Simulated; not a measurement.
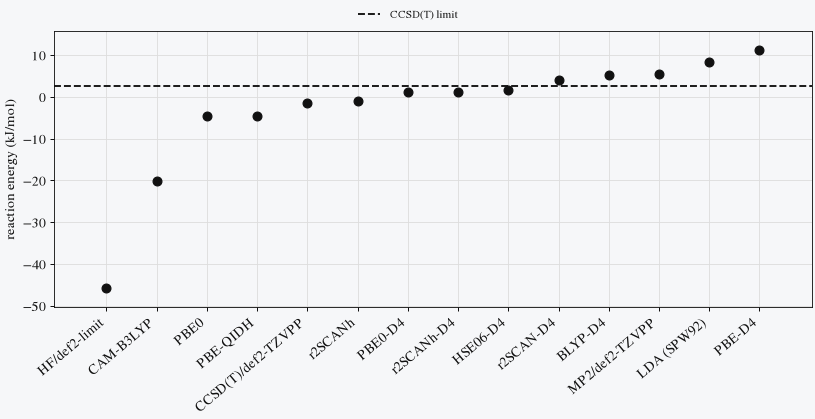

Electronic reaction energy of CH₈B₂InN (CB[BH][InH][NH2]) + H₂ ([H][H]) → InNH₄ ([NH2][InH2]) + CH₆B₂ (BBC) (SMILES in brackets) at several levels (functionals in def2-TZVPP unless a basis is named), isolated molecules at PBE0-D4 triple-zeta geometries, minima by their frequencies, no zero-point or thermal terms. The line is frozen-core CCSD(T) at the basis limit (MP2 extrapolated from triple and quadruple zeta, plus CCSD(T) less MP2 in a smaller set). PBE-QIDH holds a correlation term that converges slowly with the basis, so part of the distance to the limit is basis error. No dispersion term is added to CAM-B3LYP, PBE0, PBE-QIDH and r2SCANh. The distance of CCSD(T)/def2-TZVPP and MP2/def2-TZVPP to the limit includes basis error. Core potentials past Kr.

> What range do the values span, the line included?

From −45.8 kJ/mol (HF/def2-limit) to 11.3 kJ/mol (PBE-D4).

> Give the values.

| level | kJ/mol | less CCSD(T) limit |
| --- | --- | --- |
| HF/def2-limit | −45.8 | −48.3 |
| CAM-B3LYP | −20.1 | −22.6 |
| PBE0 | −4.7 | −7.2 |
| PBE-QIDH | −4.5 | −7.1 |
| CCSD(T)/def2-TZVPP | −1.4 | −3.9 |
| r2SCANh | −1.0 | −3.5 |
| PBE0-D4 | 1.1 | −1.4 |
| r2SCANh-D4 | 1.2 | −1.3 |
| HSE06-D4 | 1.5 | −1.0 |
| r2SCAN-D4 | 4.0 | 1.5 |
| BLYP-D4 | 5.1 | 2.6 |
| MP2/def2-TZVPP | 5.4 | 2.9 |
| LDA (SPW92) | 8.4 | 5.9 |
| PBE-D4 | 11.3 | 8.7 |
| CCSD(T) limit | 2.5 | 0.0 |

Caveats: outer-core shells are correlated without core-valence functions, which makes the correlated values less sure; spin-orbit coupling is left out, and with In it can shift these values; one conformer of each flexible molecule.
